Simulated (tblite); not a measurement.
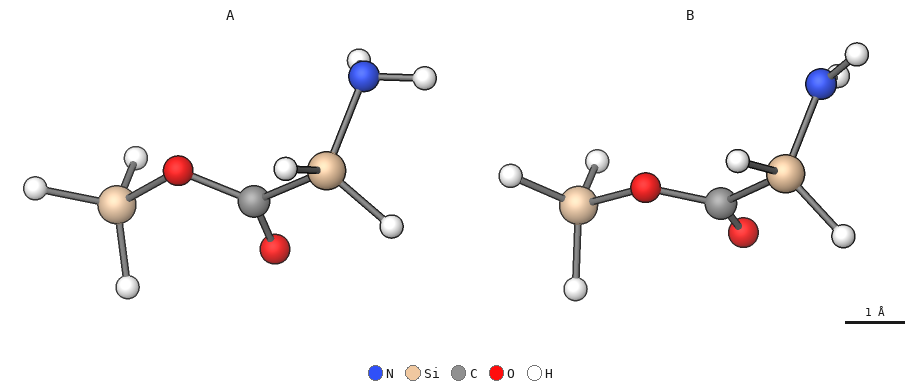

Two geometries of CH₇NO₂Si₂, drawn at one scale. One is the start of a relaxation, the other its converged end. Style: ball-and-stick. Shown at a tilt.

Theory: GFN2-xTB geometry optimisation, gas phase (tblite 0.8.0). 

Question: Which one is relaxed?

Answer: Structure B is the relaxed one. The largest move after the best rigid fit is that of an H atom, 0.68 Å. Largest moves by element: H 0.68 Å, O 0.48 Å, C 0.23 Å, N 0.19 Å, Si 0.06 Å. Some distances before and after: C–O 1.400 → 1.331 Å, O–Si 1.730 → 1.662 Å, N–Si 1.777 → 1.720 Å, H–N 1.062 → 1.008 Å. Bond angles that change, for instance: Si–N–H 106.4° → 119.4°, O–Si–H 109.4° → 98.3°, N–Si–H 109.0° → 116.8°. Among other motions, groups turn about N–Si by about 30°, C–Si by about 25°, O–Si by about 20°. After 82 geometry steps the energy has fallen by 14.3 kcal/mol. Cost: 0.75 s on 1 thread of Arm Neoverse N1, with other jobs on the host.
